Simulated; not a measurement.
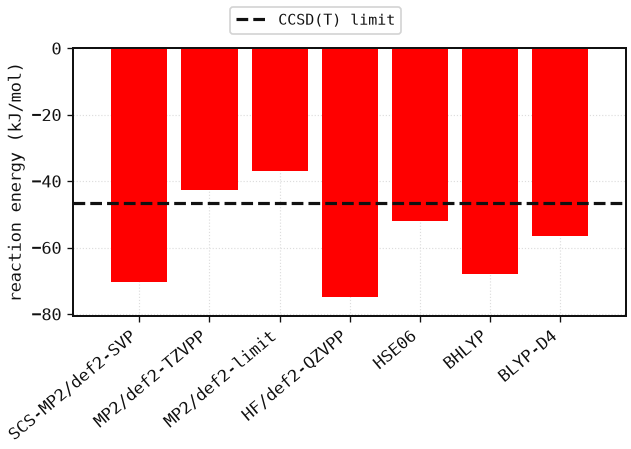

Electronic reaction energy of BN₂H₄Br (NB(N)Br) + HF (F) → BN₂H₄F (NB(N)F) + HBr (Br) (SMILES in brackets) at several levels (functionals in def2-TZVPP unless a basis is named), isolated molecules at PBE0-D4 triple-zeta geometries, minima by their frequencies, no zero-point or thermal terms. The line is frozen-core CCSD(T) at the basis limit (MP2 extrapolated from triple and quadruple zeta, plus CCSD(T) less MP2 in a smaller set). No dispersion term is added to HSE06 and BHLYP. The distance of SCS-MP2/def2-SVP and MP2/def2-TZVPP to the limit includes basis error. The limit lies 5.7 kJ/mol from CCSD(T)/def2-TZVPP, so the line itself is uncertain by a part of that.

**What do zero-point energy and temperature add?**

Zero-point change −4.6 kJ/mol; at 298.15 K and 1 bar the CCSD(T) limit plus thermal terms gives an enthalpy of reaction of −52.1 and a free energy of −53.5 kJ/mol (harmonic PBE0-D4 modes, ideal gas).

**What range do the values span, the line included?**

From −74.8 kJ/mol (HF/def2-QZVPP) to −37.1 kJ/mol (MP2/def2-limit).

Caveats: no scalar relativity up to krypton; outer-core shells are correlated without core-valence functions, which makes the correlated values less sure.
